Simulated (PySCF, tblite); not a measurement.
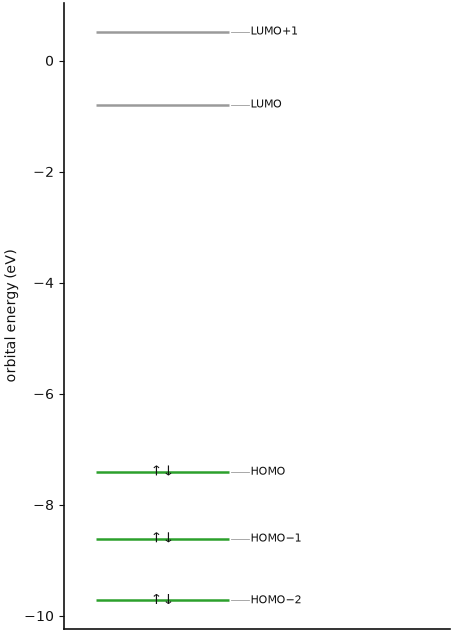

Kohn-Sham orbital energies near the frontier, PBE0/def2-SVPD with PySCF 2.14.0, at a GFN2-xTB geometry (a minimum by its frequencies), isolated molecule; empty levels in grey, levels within 0.03 eV side by side.

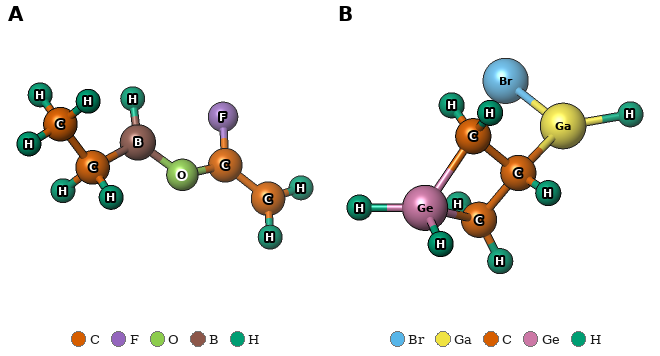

Question: Which molecule has this level scheme? The candidates are drawn in the second picture.

Answer: Structure A, C₄H₈BFO, SMILES C=C(F)OBCC. HOMO −7.41 eV, LUMO −0.79 eV, separation 6.61 eV.

Note: the tight-binding geometry is rougher than a DFT one and adds to the error; one conformer of a flexible molecule; empty levels above zero depend strongly on the basis.

Timing: 4 timed runs behind this (inputs of 14 to 15 atoms) took 0.2 to 56 s of wall time each, on one thread of AMD EPYC 9R45 or Intel Xeon 6975P-C. The hosts were shared, so the times are rough.
